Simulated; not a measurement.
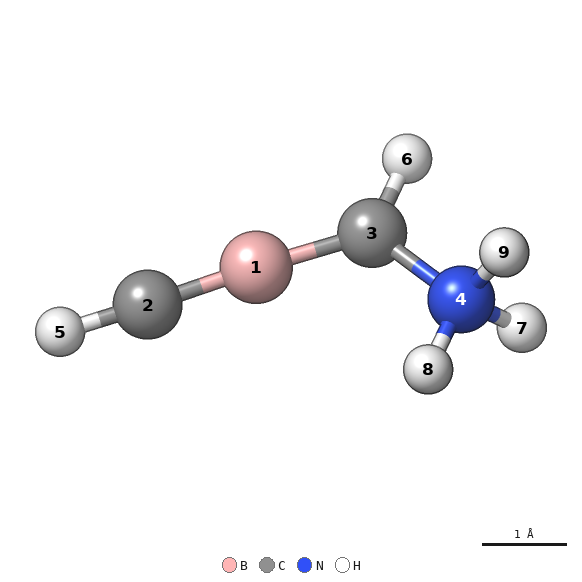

Numbered structure. The species has charge +1 and is a spin singlet. The computed structure is the end point of a PBE-D4/def2-SVP optimisation. No frequency run is at hand to confirm it as a minimum.

Give the bond lengths.

```csv
bond,length (Å)
B1–C2,1.370
B1–C3,1.443
C2–H5,1.093
C3–N4,1.484
C3–H6,1.103
N4–H7,1.043
N4–H8,1.040
N4–H9,1.043
```

The run behind this (9 atoms in its input) took 9.5 s (wall time) on 2 threads of Arm Neoverse V2. The host was shared, so the time is rough. The program was a development build.
